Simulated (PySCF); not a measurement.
## Single-point calculation, with input and output: SiH₃O

The run: single-point calculation of SiH₃O, multiplicity 2. Method and program: BHLYP/cc-pVTZ, UKS (PySCF 2.14.0).

The geometry was optimised with PBE0-D4/def2-TZVP.

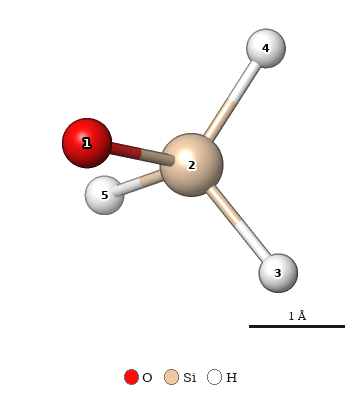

Figure 1. The structure (ball-and-stick view, seen at a tilt; atoms are numbered from 1 in the order of the input). Bond lengths as drawn: H–Si 1.49 Å and O–Si 1.66 Å.

Input file (calc.py):
```python
from pyscf import gto, dft

mol = gto.M(
    atom='''
O      1.058662    -1.884847     0.983733
Si    -0.042033     0.664530    -0.463675
H     -2.123296     0.068899    -2.250596
H      1.975174     2.110775    -1.774736
H     -1.024405     2.124598     1.742717
''',
    basis='cc-pvtz',
    verbose=3,
    unit='bohr',
    max_memory=1860,
    spin=1,
)

calc0 = dft.UKS(mol)
calc0.xc = 'bhandhlyp'
calc0.grids.level = 5
calc0.conv_tol = 1e-10
calc0.kernel()
if not calc0.converged:
    calc0 = calc0.newton().run(calc0.mo_coeff, calc0.mo_occ)

etot = calc0.e_tot
print('E = %.10f Eh' % etot)
```

Machine: 1 thread of Arm Neoverse V1, 24 GiB of memory available, shared host.

Run as:
```bash
OMP_NUM_THREADS=1 python calc.py
```

Output:
```
WARN: HOMO -0.356687367566119 >= LUMO -0.356687367566119

converged SCF energy = -366.471526669743  <S^2> = 0.75524233  2S+1 = 2.0052355
E = -366.4715266697 Eh
```

Summary:

```csv
quantity,value
outcome,converged
total energy,−366.471527 hartree
basis functions,106
⟨S²⟩,0.755
dipole moment,1.56 D
wall time,40 s
peak memory,0.54 GiB
```
